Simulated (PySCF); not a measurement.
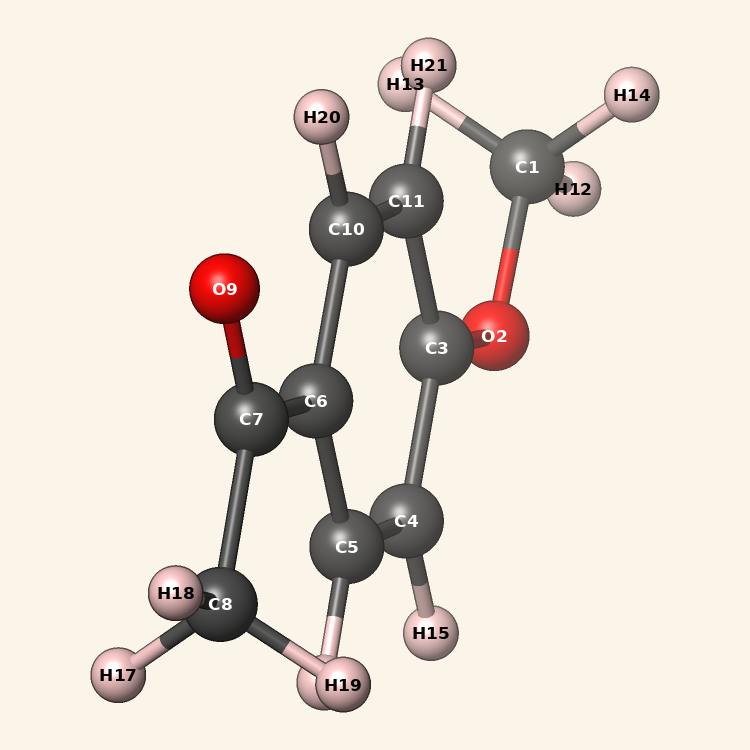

C6 lies behind C7. The molecule seen a little off the C7–C6 bond, C7 in front. Atoms fade into the background with distance from the viewer. The geometry was computed by an optimisation with PBE0-D3(BJ)/def2-SVP. No frequency run is at hand to confirm it as a minimum.

**What is the torsion angle O9–C7–C6–C5? The sign is positive where the front bond must turn clockwise to cover the back bond.**

−179°, antiperiplanar (anti).

Cost: the PBE0-D3(BJ)/def2-SVP geometry optimisation behind this (21 atoms in its input) took 4.2 min of wall time on one thread of Arm Neoverse V1, with a peak memory of 0.91 GiB. The host was shared with other jobs.
